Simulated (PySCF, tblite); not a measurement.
# C₄H₉B₂ClO: geometry, infrared bands and NMR shifts

Wanted: the infrared bands and NMR shifts of C₄H₉B₂ClO (`OB1CCCCB1Cl`), by calculation.

The runs use tblite 0.8.0 and PySCF 2.14.0, with density-fitted response routines of our own; the level of theory stands in each step. All values are computed, except where a source is named. Atoms count from 0, in the outputs and in this text.

### 1 The starting structure

17 atoms, charge 0, multiplicity 1; geometry from: force field or distance geometry start.

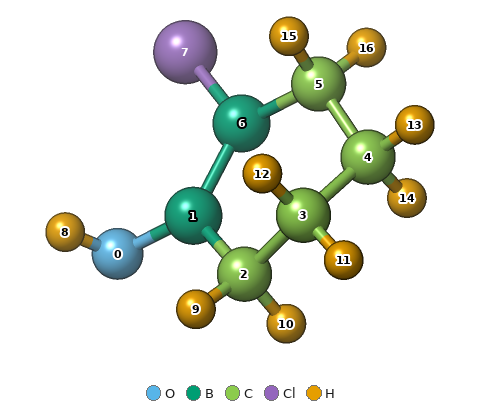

As it starts; oxygen blue, boron teal, carbon green, chlorine purple, hydrogen amber, atoms numbered.

### 2 Relaxing the molecule with GFN2-xTB

What the job is given:

```
{"job": {"kind": "relax", "xc": "GFN2-xTB", "basis": "xTB"}, "charge": 0, "multiplicity": 1}
O      2.937500     0.037300     0.285800
B      1.464500     0.042700     0.223100
C      0.675800    -1.325400    -0.008800
C     -0.796300    -1.057000    -0.427500
C     -1.526400    -0.140200     0.582600
C     -0.987500     1.300900     0.533400
B      0.601500     1.357700     0.745400
Cl     1.451800     2.976700     1.016100
H      3.217700     0.295700    -0.625200
H      1.169800    -1.902900    -0.807200
H      0.690000    -1.922100     0.921600
H     -1.331800    -2.042300    -0.457400
H     -0.836100    -0.620500    -1.428900
H     -2.601900    -0.116600     0.315000
H     -1.438500    -0.539600     1.607600
H     -1.224800     1.763600    -0.433600
H     -1.472300     1.904200     1.334700
```

The run is started by

```
$ OMP_NUM_THREADS=1 python probes_run.py task.json out
```

One launch serves the whole session: the jobs run in the order shown.

Standard output:

```text
step      E/eV     max force
  0    -659.78154    2.686
  1    -660.07360    1.410
  2    -660.21475    1.417
  3    -660.25453    0.680
  4    -660.28244    0.370
  5    -660.28961    0.300
  6    -660.30816    0.466
  7    -660.32457    0.580
  8    -660.36177    0.892
  9    -660.36234    2.246
 10    -660.43601    0.828
 11    -660.48988    0.823
 12    -660.54134    2.086
 13    -660.64077    0.803
 14    -660.68800    0.781
 15    -660.74580    1.435
 16    -660.78499    0.428
 17    -660.81081    0.514
 18    -660.85328    0.639
 19    -660.87397    0.590
 20    -660.90149    0.375
 21    -660.91581    0.310
 22    -660.92721    0.323
 23    -660.93984    0.302
 24    -660.95050    0.255
 25    -660.95670    0.255
 26    -660.96047    0.182
 27    -660.96393    0.174
 28    -660.96731    0.132
 29    -660.96913    0.104
 30    -660.96995    0.075
 31    -660.97057    0.057
 32    -660.97099    0.036
 33    -660.97123    0.035
 34    -660.97136    0.035
 35    -660.97147    0.031
 36    -660.97160    0.026
 37    -660.97170    0.025
 38    -660.97178    0.017
 39    -660.97185    0.019
 40    -660.97194    0.024
 41    -660.97206    0.036
 42    -660.97220    0.034
 43    -660.97232    0.023
 44    -660.97240    0.020
 45    -660.97246    0.018
 46    -660.97251    0.021
 47    -660.97258    0.020
 48    -660.97266    0.022
 49    -660.97277    0.028
 50    -660.97289    0.026
 51    -660.97302    0.027
 52    -660.97314    0.022
 53    -660.97326    0.027
 54    -660.97339    0.031
 55    -660.97351    0.030
 56    -660.97363    0.027
 57    -660.97375    0.024
 58    -660.97384    0.027
 59    -660.97390    0.025
 60    -660.97394    0.018
 61    -660.97396    0.015
 62    -660.97399    0.017
 63    -660.97402    0.021
 64    -660.97405    0.020
 65    -660.97409    0.017
 66    -660.97411    0.009
```

Relaxation path: (not every step is listed)

| step | energy from step 0 (eV) | largest force (eV/Å) |
| --- | --- | --- |
| 0 | 0.0000 | 2.6857 |
| 1 | -0.2921 | 1.4104 |
| 2 | -0.4332 | 1.4166 |
| 3 | -0.4730 | 0.6804 |
| 4 | -0.5009 | 0.3701 |
| 5 | -0.5081 | 0.3001 |
| 6 | -0.5266 | 0.4660 |
| 7 | -0.5430 | 0.5800 |
| 8 | -0.5802 | 0.8919 |
| 13 | -0.8592 | 0.8027 |
| 18 | -1.0717 | 0.6387 |
| 23 | -1.1583 | 0.3017 |
| 28 | -1.1858 | 0.1324 |
| 33 | -1.1897 | 0.0345 |
| 38 | -1.1902 | 0.0173 |
| 43 | -1.1908 | 0.0230 |
| 48 | -1.1911 | 0.0224 |
| 53 | -1.1917 | 0.0272 |
| 58 | -1.1923 | 0.0269 |
| 61 | -1.1924 | 0.0149 |
| 62 | -1.1925 | 0.0173 |
| 63 | -1.1925 | 0.0207 |
| 64 | -1.1925 | 0.0203 |
| 65 | -1.1926 | 0.0166 |
| 66 | -1.1926 | 0.0093 |

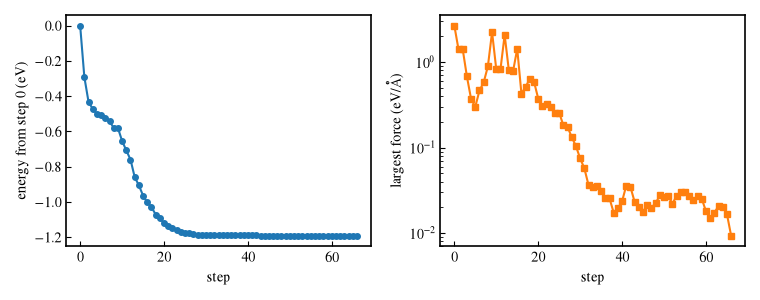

Energy and largest force along the relaxation.

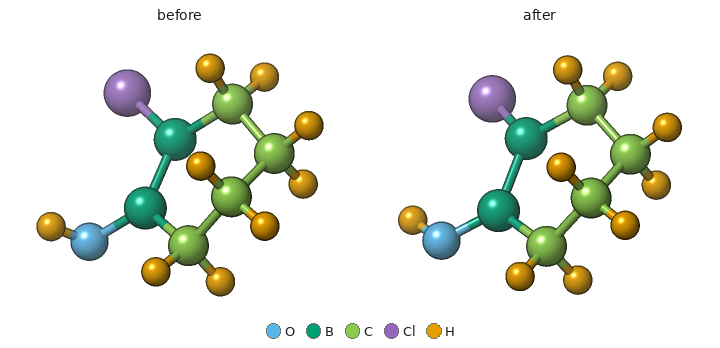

The geometry before (left) and after (right).

Distances of close pairs at the start and the end, largest changes first:

| bond | before (Å) | after (Å) | change (Å) |
| --- | --- | --- | --- |
| O0–B1 | 1.474 | 1.341 | -0.134 |
| B6–Cl7 | 1.849 | 1.723 | -0.126 |
| B1–B6 | 1.657 | 1.700 | +0.043 |
| O0–H8 | 0.988 | 0.959 | -0.029 |
| C3–H11 | 1.122 | 1.093 | -0.029 |
| C5–H16 | 1.114 | 1.094 | -0.020 |
| C5–B6 | 1.604 | 1.584 | -0.020 |
| C2–C3 | 1.554 | 1.535 | -0.019 |

The next job starts from the end point, and lists it.

### 3 Infrared spectrum with GFN2-xTB

What the job is given:

```
{"job": {"kind": "ir", "xc": "GFN2-xTB", "basis": "xTB"}, "charge": 0, "multiplicity": 1}
O      2.816590    -0.109972    -0.174817
B      1.507057    -0.014601     0.096652
C      0.644831    -1.351647    -0.042154
C     -0.824055    -1.075320    -0.390480
C     -1.490718    -0.119650     0.598430
C     -0.934153     1.310477     0.507802
B      0.647161     1.370918     0.577195
Cl     1.371961     2.838543     1.113816
H      3.347673     0.681526    -0.071901
H      1.068074    -2.042676    -0.772650
H      0.672724    -1.876237     0.917722
H     -1.379254    -2.016745    -0.403088
H     -0.881505    -0.646752    -1.393538
H     -2.566922    -0.101154     0.409114
H     -1.341527    -0.496818     1.612545
H     -1.235527     1.724596    -0.462416
H     -1.429406     1.937541     1.254416
```

Standard output:

```text
mode    cm-1     km/mol
  1      20.1      1.65
  2     103.8      0.61
  3     155.8      6.73
  4     195.8      4.52
  5     264.4      0.19
  6     291.1      1.52
  7     366.0      0.85
  8     379.3      3.98
  9     460.5     10.25
 10     501.0      1.97
 11     519.9     24.16
 12     659.7    109.75
 13     724.2      0.32
 14     768.1     22.22
 15     837.6     60.20
 16     882.1     16.55
 17     911.2     38.68
 18     932.2     49.08
 19     964.6      3.75
 20     998.1    140.68
 21    1046.1      4.38
 22    1063.8     20.14
 23    1111.8    148.69
 24    1135.7     15.63
 25    1177.6      9.20
 26    1211.3      4.83
 27    1234.0     13.24
 28    1276.0     82.68
 29    1303.4      4.95
 30    1321.8    112.74
 31    1345.5      3.65
 32    1356.9      2.87
 33    1453.5     13.50
 34    1469.3     11.28
 35    1495.3      0.90
 36    1501.4      0.40
 37    2913.3     14.30
 38    2945.6     14.29
 39    2955.2     25.78
 40    2956.6     72.18
 41    2961.6     43.67
 42    2976.4     56.01
 43    2981.0     87.92
 44    2992.8     59.93
 45    3576.5      4.82
```

Which atoms move in the most intense modes:

| cm⁻¹ | km/mol | atoms |
| --- | --- | --- |
| 660 | 109.8 | H8 68 % |
| 838 | 60.2 | B6 26 %, C2 13 % |
| 998 | 140.7 | B6 23 %, H8 15 %, C5 13 % |
| 1112 | 148.7 | B1 36 %, H8 23 % |
| 1276 | 82.7 | B1 32 %, H10 16 %, O0 14 %, H11 12 % |
| 1322 | 112.7 | B1 25 %, C2 19 %, H12 13 %, H9 12 % |
| 2957 | 72.2 | H11 33 %, H13 16 %, H12 14 %, H16 11 % |
| 2981 | 87.9 | H14 62 %, H12 19 % |

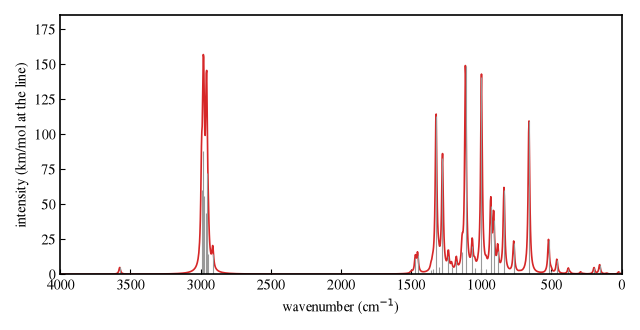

The infrared spectrum from these modes, unscaled. Lines are broadened to a width of 14 cm⁻¹ (Lorentzian).

### 4 Shielding tensors: PBE0/pcSseg-1

The job, as its differences from that of step 3:

```diff
@@ -1,2 +1,2 @@
-{"job": {"kind": "ir", "xc": "GFN2-xTB", "basis": "xTB"}, "charge": 0, "multiplicity": 1}
+{"job": {"kind": "nmr", "xc": "PBE0", "basis": "pcSseg-1"}, "charge": 0, "multiplicity": 1}
 O      2.816590    -0.109972    -0.174817
```

With the program's defaults for keys left out, this is: GIAO PBE0/pcSseg-1 NMR shielding, non-relativistic, gas phase.

Standard output:

```text
coarse grid: 14808 points
cycle   1  E = -742.3561706344  dE =  9.897e-01  |g| = 7.077e-01  |ddm| = 3.682e+00
cycle   2  E = -742.2585689537  dE =  9.760e-02  |g| = 1.018e+00  |ddm| = 1.563e+00
cycle   3  E = -742.4591759671  dE = -2.006e-01  |g| = 1.291e-01  |ddm| = 1.032e+00
cycle   4  E = -742.4624025873  dE = -3.227e-03  |g| = 4.140e-02  |ddm| = 1.356e-01
cycle   5  E = -742.4627827203  dE = -3.801e-04  |g| = 1.011e-02  |ddm| = 4.393e-02
cycle   6  E = -742.4628049926  dE = -2.227e-05  |g| = 2.609e-03  |ddm| = 1.315e-02
cycle   7  E = -742.4628063865  dE = -1.394e-06  |g| = 7.133e-04  |ddm| = 3.496e-03
final grid: 138552 points
cycle   8  E = -742.5150337851  dE = -4.991e-05  |g| = 9.441e-03  |ddm| = 2.941e-02
cycle   9  E = -742.5150145453  dE =  1.924e-05  |g| = 1.335e-02  |ddm| = 1.845e-02
cycle  10  E = -742.5150536270  dE = -3.908e-05  |g| = 1.531e-03  |ddm| = 1.132e-02
cycle  11  E = -742.5150540204  dE = -3.934e-07  |g| = 3.573e-04  |ddm| = 1.437e-03
cycle  12  E = -742.5150540459  dE = -2.551e-08  |g| = 6.524e-05  |ddm| = 3.286e-04
cycle  13  E = -742.5150540467  dE = -8.315e-10  |g| = 2.320e-05  |ddm| = 9.478e-05
converged SCF energy = -742.5150540467

GIAO shielding tensors (ppm)
atom      isotropic    diamagn.    paramagn.     s11        s22        s33       span
  0 O      141.480     380.146    -238.666    -15.914    117.962    322.392    338.306
  1 B       48.918     189.352    -140.435    -11.157     55.230    102.680    113.837
  2 C      156.318     251.304     -94.986    146.701    151.572    170.682     23.981
  3 C      156.940     247.202     -90.262    149.059    150.459    171.302     22.243
  4 C      156.674     247.246     -90.572    147.276    150.830    171.916     24.640
  5 C      143.941     251.902    -107.960    122.405    143.503    165.916     43.511
  6 B       12.306     191.957    -179.650    -87.553     15.058    109.415    196.968
  7 Cl     629.291    1148.408    -519.118    312.841    493.416   1081.616    768.775
  8 H       25.182      28.982      -3.800     19.791     23.913     31.842     12.051
  9 H       30.140      30.467      -0.327     25.512     29.368     35.540     10.028
 10 H       30.943      30.529       0.414     26.808     29.929     36.092      9.284
 11 H       29.551      30.244      -0.694     24.043     28.451     36.158     12.114
 12 H       30.253      31.657      -1.404     26.224     29.348     35.187      8.963
 13 H       29.621      30.206      -0.585     24.136     28.613     36.112     11.976
 14 H       30.252      31.281      -1.029     26.178     29.399     35.178      8.999
 15 H       30.637      30.692      -0.055     26.013     30.630     35.267      9.253
 16 H       29.657      30.212      -0.555     24.847     30.219     33.905      9.058
```

Wall time 47 s (1 thread of Arm Neoverse N1, shared host); peak memory 0.84 GiB.

Shifts follow as δ = σ(reference) − σ, with reference shieldings (ppm) from runs at the same level and on the same kind of geometry: 1H TMS 31.72, 13C TMS 186.9, 17O H2O 336.1, 11B BF3·OEt2 100.1, 35Cl HCl 950. The references are single molecules in the gas phase, so shifts against H2O, NH3, PH3, H3PO4 or CFCl3 are not on the usual liquid scales and can be off by tens of ppm. Atoms listed in one row are averaged.

| atoms | environment | σ (ppm) | δ (ppm) | δ scaled to CDCl3 |
| --- | --- | --- | --- | --- |
| C5 | sp3 CH2 bonded to B | 143.9 | 43.0 | 40.0 |
| C2 | sp3 CH2 bonded to B | 156.3 | 30.6 | 28.0 |
| C4 | sp3 CH2 in a ring | 156.7 | 30.3 | 27.6 |
| C3 | sp3 CH2 in a ring | 156.9 | 30.0 | 27.4 |
| H8 | hydrogen on an oxygen bonded to B | 25.18 | 6.54 | – |
| H11, H12 | hydrogen on an sp3 CH2 in a ring | 29.90 | 1.82 | 1.82 |
| H13, H14 | hydrogen on an sp3 CH2 in a ring | 29.94 | 1.78 | 1.78 |
| H15, H16 | hydrogen on an sp3 CH2 bonded to B | 30.15 | 1.57 | 1.59 |
| H9, H10 | hydrogen on an sp3 CH2 bonded to B | 30.54 | 1.18 | 1.21 |
| O0 | oxygen bonded to B, H | 141.5 | 194.6 | – |
| B6 | boron bonded to C, B, Cl, in a 6-membered ring | 12.3 | 87.8 | – |
| B1 | boron bonded to C, B, O, in a 6-membered ring | 48.9 | 51.2 | – |
| Cl7 | chlorine bonded to B | 629 | 320 | – |

The scaled column applies a straight-line fit of computed shieldings to shifts measured in CDCl3, with any fitted terms for Cl, Br or S neighbours (root-mean-square error 0.16 ppm for H, 1.9 ppm for C).

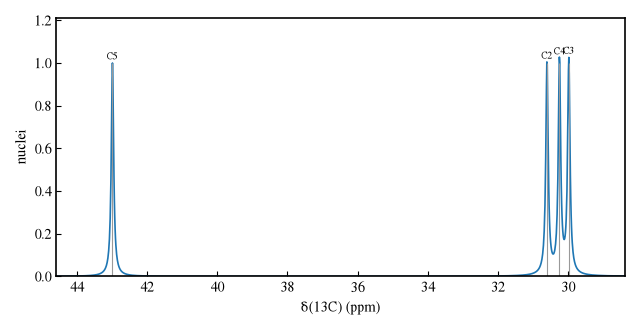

13C lines at the computed shifts, without couplings. Lines are broadened to a width of 0.08 ppm (Lorentzian).

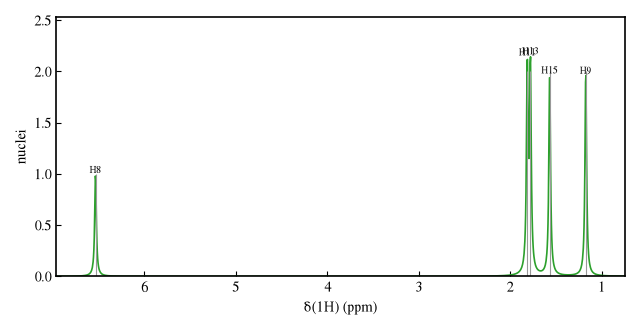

1H lines at the computed shifts, without couplings. Lines are broadened to a width of 0.02 ppm (Lorentzian).

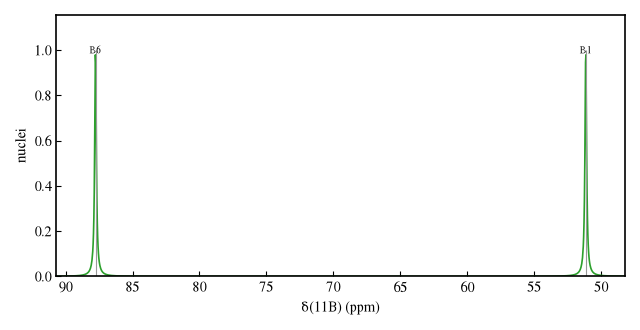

11B lines at the computed shifts, without couplings. Lines are broadened to a width of 0.15 ppm (Lorentzian).

Charges from the same density, by scheme (e):

| atoms | Mulliken | IAO | Hirshfeld | ESP fit |
| --- | --- | --- | --- | --- |
| O0 | -0.36 | -0.48 | -0.23 | -0.63 |
| B1 | 0.47 | 0.28 | 0.15 | 0.38 |
| C2 | -0.43 | -0.41 | -0.15 | -0.13 |
| C3 | -0.23 | -0.24 | -0.07 | -0.04 |
| C4 | -0.22 | -0.24 | -0.07 | 0.03 |
| C5 | -0.44 | -0.40 | -0.15 | -0.06 |
| B6 | 0.18 | 0.08 | 0.12 | 0.10 |
| Cl7 | -0.21 | -0.05 | -0.07 | -0.18 |

IAO charges:

O0 -0.48; B1 0.28; C2 -0.41; C3 -0.24; C4 -0.24; C5 -0.40; B6 0.08; Cl7 -0.05; H8 0.37; H9 0.15; H10 0.15; H11 0.13; H12 0.12; H13 0.13; H14 0.12; H15 0.16; H16 0.15

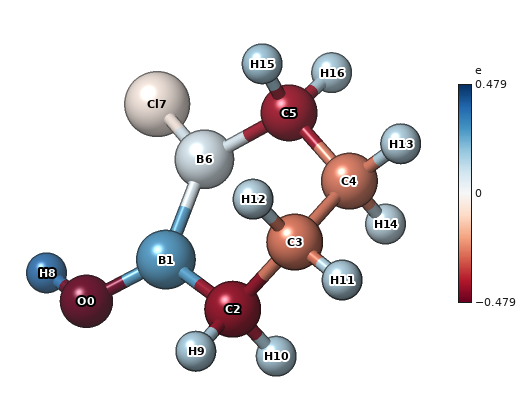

IAO charges, as colours on the atoms.

Mayer bond orders: O0–B1 1.34, B1–C2 0.95, C2–C3 1.04, C3–C4 1.03, C4–C5 1.04, C5–B6 0.99, B6–Cl7 1.14, B6–B1 0.96.

Ring of atoms B1, C2, C3, C4, C5, B6: NICS(0) 4.0, NICS(1) -0.3, NICS(1)zz 2.8 ppm (means of both faces).

### 5 What came out

```
                                                              quantity                             value
                             strongest single infrared mode (GFN2-xTB)             1112 cm⁻¹, 149 km/mol
                                          zero-point energy (GFN2-xTB)                     83.9 kcal/mol
                                13C shifts against TMS (PBE0/pcSseg-1)        43.0, 30.6, 30.3, 30.0 ppm
1H shifts against TMS (PBE0/pcSseg-1, means over atoms taken as alike)  6.54, 1.82, 1.78, 1.57, 1.18 ppm
                                17O shifts against H2O (PBE0/pcSseg-1)                         194.6 ppm
                           11B shifts against BF3·OEt2 (PBE0/pcSseg-1)                    87.8, 51.2 ppm
                               35Cl shifts against HCl (PBE0/pcSseg-1)                           320 ppm
```

In words: Relaxing lowered the energy by 1.193 eV in 66 steps; the close pair that moved most is O0–B1, from 1.474 to 1.341 Å. No mode is imaginary among the 45: a minimum at this level. The strongest single mode, at 1112 cm⁻¹, is spread over many atoms; the largest shares are those of B1, H8. Unscaled tight-binding wavenumbers are off by several per cent, some by more. Its intensities can rank the bands wrongly. At PBE0/pcSseg-1: The widest tensor belongs to Cl7: span 769 ppm, with a paramagnetic part of -519 ppm.
